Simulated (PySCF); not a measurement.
```xyz
13
charge 0, multiplicity 1
C    -2.6655    0.3992   -0.0365
S    -0.9214    0.5908   -0.4061
Si   -0.1875   -1.3706   -0.0978
S     1.9796   -1.4661    0.1405
Si    2.7137    0.4509   -0.5827
H    -3.2090   -0.1401   -0.8845
H    -3.1465    1.3930    0.2627
H    -2.8584   -0.2220    0.8497
H    -0.4537   -2.4176   -1.1763
H    -0.5986   -1.6977    1.2277
H     2.1209    1.0341   -1.8622
H     2.5657    1.4717    0.3912
H     4.1325    0.1886   -0.9126
```

Geometry: a frame of a GFN2-xTB molecular-dynamics simulation, not a minimum.

Work out the structure from the coordinates.

The molecule is CH₈S₂Si₂. Its SMILES string is `CS[SiH2]S[SiH3]`. It has no ring. Among its groups: Si–H bond. Coordination: 1 C tetrahedral; 2 S bent; 2 Si tetrahedral.

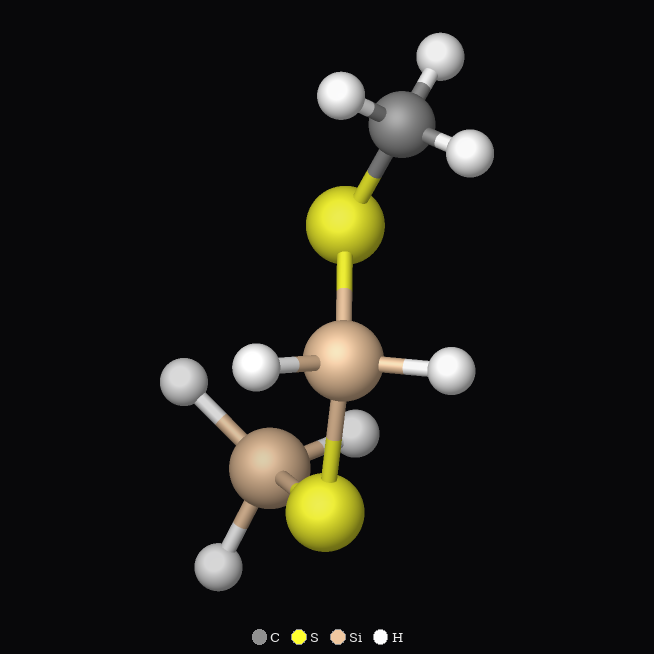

The PBE0/pcSseg-1 NMR shielding run behind this (13 atoms in its input) needed 36 s of wall time on one thread (processor not recorded).
